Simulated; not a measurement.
A series of calculations on CH$_{2}$BF$_{4}$O

Part 1: Relaxation

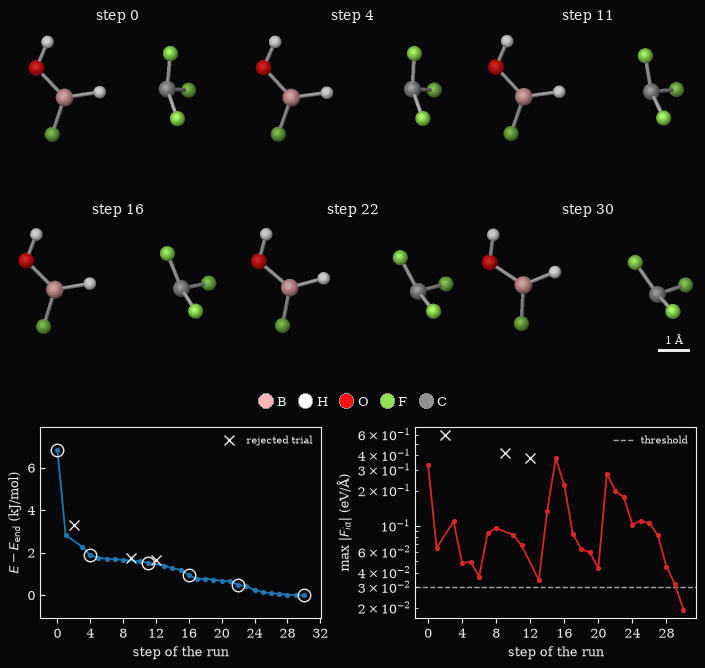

Frames of a relaxation of CH$_{2}$BF$_{4}$O (multiplicity 2), marked on the history of the run. Style: ball-and-stick. Shown at a tilt.

The run was meant to prepare an end point of a later path (reaction) calculation, from a guessed geometry; whether the relaxed structure still is that end point isn't judged here.

Method: UKS B3LYP/def2-SVP. Set-up: collinear spin; force threshold 0.03 eV/Å; at most 50 steps.

> What happens along the run?

The atom that moves furthest after the best rigid fit is an F atom (0.92 Å). Largest moves by element: F 0.92 Å, H 0.81 Å, C 0.77 Å, O 0.58 Å, B 0.43 Å. Near-neighbour distances that change, for instance: B–H 1.199 → 1.208 Å. Over 27 accepted moves (30 points after the start) the energy falls by 6.84 kJ/mol. Largest force component: 0.33 eV/Å at the start, 0.019 eV/Å at the end. The line search rejected the trial steps at points 2, 9, 12 of the run, counted from 0. From step 0 to 4: F atoms move most (0.36 Å), energy −4.97 kJ/mol. From step 4 to 11: an F atom moves most (0.25 Å), energy −0.34 kJ/mol. From step 11 to 16: an F atom moves most (0.32 Å), energy −0.60 kJ/mol. From step 16 to 22: an H atom moves most (0.19 Å), energy −0.45 kJ/mol. From step 22 to 30: H atoms move most (0.27 Å), energy −0.49 kJ/mol.

```
step  E − E(0), kJ/mol  largest force component, eV/Å      note
   0              0.00                         0.3324          
   1             -4.01                         0.0649          
   2             -3.56                         0.5891  rejected
   3             -4.55                         0.1091          
   4             -4.97                         0.0479          
   5             -5.08                         0.0496          
   6             -5.12                         0.0368          
   7             -5.15                         0.0872          
   8             -5.18                         0.0955          
   9             -5.11                         0.4181  rejected
  10             -5.25                         0.0835          
  11             -5.31                         0.0681          
  12             -5.16                         0.3757  rejected
  13             -5.45                         0.0344          
  14             -5.58                         0.1346          
  15             -5.64                         0.3763          
  16             -5.90                         0.2227          
  17             -6.07                         0.0855          
  18             -6.08                         0.0632          
  19             -6.10                         0.0593          
  21             -6.18                         0.2782          
  22             -6.35                         0.2000          
  23             -6.41                         0.1747          
  24             -6.59                         0.1025          
  25             -6.70                         0.1107          
  26             -6.74                         0.1050          
  27             -6.78                         0.0827          
  28             -6.82                         0.0449          
  29             -6.83                         0.0316          
  30             -6.84                         0.0193
```

Limits of the set-up: the start holds two separate molecules, 2.3 Å apart at their closest, whose relative position is a soft coordinate and is computed without a dispersion correction.

Part 2: Relaxation

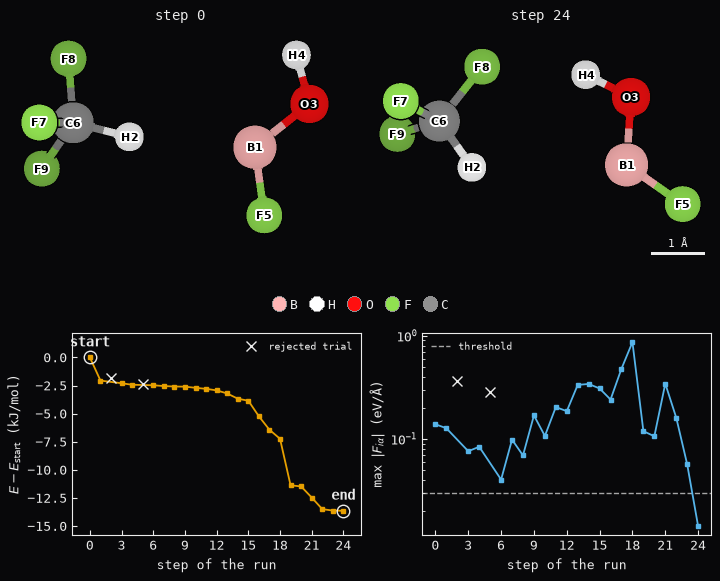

First and last geometry of a relaxation of CH2BF4O (multiplicity 2), with the history of the run. Style: ball-and-stick. Shown at a tilt.

The run was meant to prepare an end point of a later path (reaction) calculation, from a guessed geometry; whether the relaxed structure still is that end point isn't judged here.

All numbers below come from UKS B3LYP/def2-SVP. Settings: collinear spin; force threshold 0.03 eV/Å; at most 50 steps.

**What do the curves and the structures tell?**

It converged. The largest move after the best rigid fit is that of H4, 1.40 Å. Largest moves by element: H 1.40 Å, F 1.14 Å, O 0.75 Å, B 0.41 Å, C 0.12 Å. Near-neighbour distances that change, for instance: C6–F8 1.339 → 1.358 Å, H2–C6 1.110 → 1.103 Å, C6–F9 1.335 → 1.328 Å, C6–F7 1.334 → 1.329 Å. Over 22 accepted moves (24 points after the start) the energy falls by 13.6 kJ/mol. The largest force component goes from 0.14 to 0.014 eV/Å. The line search rejected the trial steps at points 2, 5 of the run, counted from 0.

```
step  E − E(0), kJ/mol  largest force component, eV/Å      note
   0              0.00                         0.1387          
   1             -2.05                         0.1269          
   2             -1.87                         0.3649  rejected
   3             -2.29                         0.0761          
   4             -2.43                         0.0840          
   5             -2.35                         0.2863  rejected
   6             -2.47                         0.0404          
   7             -2.54                         0.0984          
   8             -2.58                         0.0692          
   9             -2.59                         0.1690          
  10             -2.70                         0.1069          
  11             -2.79                         0.2035          
  12             -2.92                         0.1858          
  13             -3.20                         0.3338          
  14             -3.66                         0.3409          
  15             -3.85                         0.3083          
  16             -5.23                         0.2408          
  17             -6.43                         0.4797          
  18             -7.23                         0.8661          
  19            -11.37                         0.1190          
  20            -11.47                         0.1061          
  21            -12.45                         0.3431          
  22            -13.49                         0.1609          
  23            -13.62                         0.0569          
  24            -13.64                         0.0143
```

Limits of the set-up: the start holds two separate molecules, 2.4 Å apart at their closest, whose relative position is a soft coordinate and is computed without a dispersion correction.

Part 3: Path

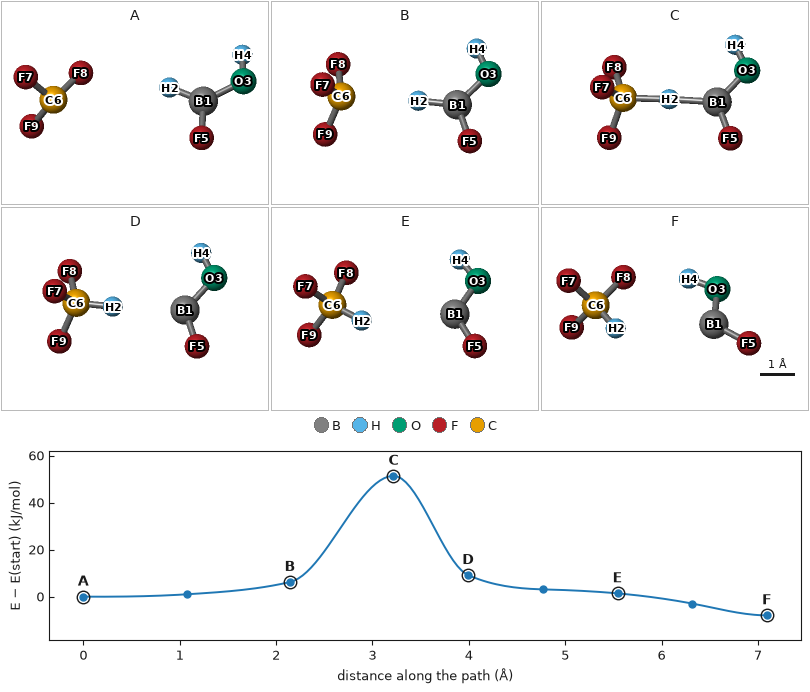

A search for the minimum-energy path of CH$_{2}$BF$_{4}$O (multiplicity 2), made up at the start of BH$_{2}$OF and CF₃ by the nudged elastic band. Images are numbered from 0 (start) to 8 (end). Frames A to F are images 0, 2, 3, 4, 6, 8. Style: ball-and-stick. Shown at a tilt.

Level of theory: UKS B3LYP/def2-SVP. Settings: 7 movable images; climbing image; force threshold 0.05 eV/Å; iteration limit 60; starting path through a guess of the saddle point.

### What happens along the path, and what is the barrier?

A hydrogen atom shifts from one atom to another. Breaking: B1–H2 (1.21 → 1.46 at the top → 2.94 Å). Forming: H2–C6 (3.49 → 1.40 at the top → 1.10 Å). The highest point, image 3, lies 51.4 kJ/mol above the start and 59.3 kJ/mol above the end; the end is at −8.0 kJ/mol relative to the start. The band converged in 24 iterations. The largest component of the band force went from 33 to 0.026 eV/Å. The climbing image converged on the top of the path. Its vibrational analysis gives one imaginary mode (1558i cm⁻¹), as a transition state must have.

Limits of the set-up: the start holds two separate molecules, 2.8 Å apart at their closest, whose relative position is a soft coordinate and is computed without a dispersion correction.

Wall times: B3LYP/def2-SVP relaxation (2 runs, 9 atoms), 46 to 55 s each; B3LYP/def2-SVP vibrational analysis, 59 s; B3LYP/def2-SVP path search (9 atoms), 4.9 min. They ran on 4 threads of Arm Neoverse V2. Launch command: `dft run input.yaml --threads 4 --pin off --max-ram 5120MiB --backend cpu --events-out ev --progress --plain --runs-dir out`. The times give a sense of scale, and aren't a controlled comparison. The hosts were shared, so the times are rough. The program was a development build.
